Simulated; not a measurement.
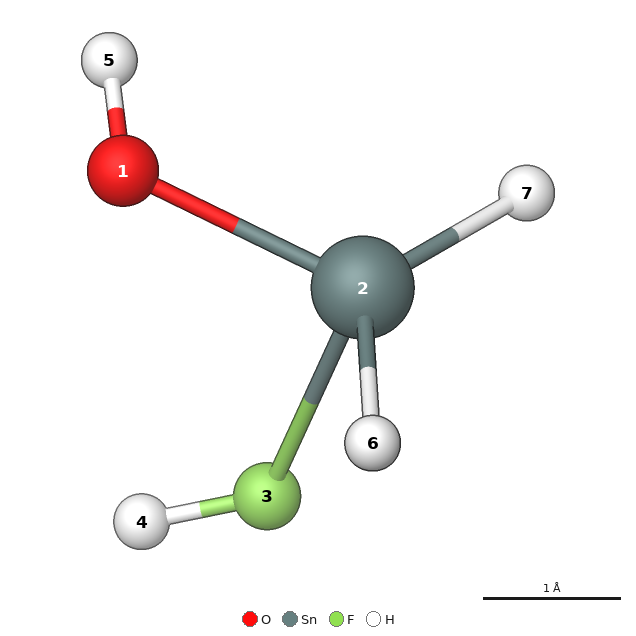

The view is orthographic, and the bar gives the scale. Charge +1, singlet. The computed structure is the end point of a PBE-D4/def2-SVP optimisation. No frequency run is at hand to confirm it as a minimum.

Give an XYZ file in the frame of the picture: x to the right, y up, z towards the viewer, origin at the mean of the atomic positions.

```xyz
7
FH4OSn
O   -1.09   1.03   0.57
Sn   0.67   0.17   0.50
F   -0.04  -1.36  -1.10
H   -0.96  -1.55  -1.25
H   -1.19   1.84   0.02
H    0.74  -0.97   1.76
H    1.87   0.86  -0.50
```

Timing: the run behind this (7 atoms in its input) took 19 s (wall time) on 2 threads of Arm Neoverse V1. The host was shared, and the program was a development build.
